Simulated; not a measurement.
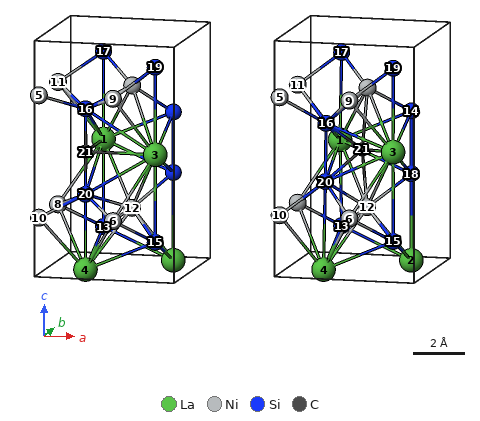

Two geometries of a defect cell of composition La$_{4}$Si$_{8}$Ni$_{8}$C, drawn at one scale. One is the start of a relaxation, the other its converged end. A ball-and-stick model of the cell of the calculation (origin shifted), seen slightly off an axis.

Level of theory: DFT PBEsol, scalar-relativistic, plane waves, PAW. Settings: plane-wave cutoff 420 eV; k-point mesh 4 × 4 × 2; occupations gaussian; smearing width 0.05 eV; mesh shifted by (0.5, 0.5, 0.5); no spin polarisation; atoms relaxed in a fixed cell; force threshold 0.03 eV/Å; at most 40 steps.

Which of the two is the end point?

Answer. The left one is the relaxed one. Atoms near the defect were shaken at random by about 0.05 Å in each direction, so part of the fall in energy undoes that. The energy falls by 3.703 eV per cell of the calculation in 10 geometry steps. The largest force component goes from 7.3 to 0.0065 eV/Å. The atom that moves furthest is the C atom (1.69 Å along [−1 −1 0]). By element the largest moves are C 1.69 Å, Si 0.58 Å, Ni 0.24 Å, La 0.16 Å. The cell stays as it was. Some distances before and after: C–Si 2.585 → 4.244 Å, C–La 4.375 → 2.882 Å, C–La 4.346 → 2.882 Å, Si–Si 2.376 → 3.476 Å. Among the angles between lasting bonds that change: Si–C–Si 68.9° → 179.5°, La–C–La 165.5° → 90.2°, La–C–Si 98.6° → 90.2°.

Limits of the set-up: the periodic images lie only 5.8 Å apart, so the values are limited by the cell's size; an element that often carries a moment was run without spin polarisation.

The PBEsol relaxation behind this (21 atoms in its input) needed 3.4 min (wall time) on 8 threads of Arm Neoverse V1, with a peak memory of 2 GiB. The command was `dft run input.yaml --threads 8 --pin off --max-ram 14336MiB --backend cpu --events-out ev --progress --plain --runs-dir out`. The host was shared, so the time is rough. The program was a development build.
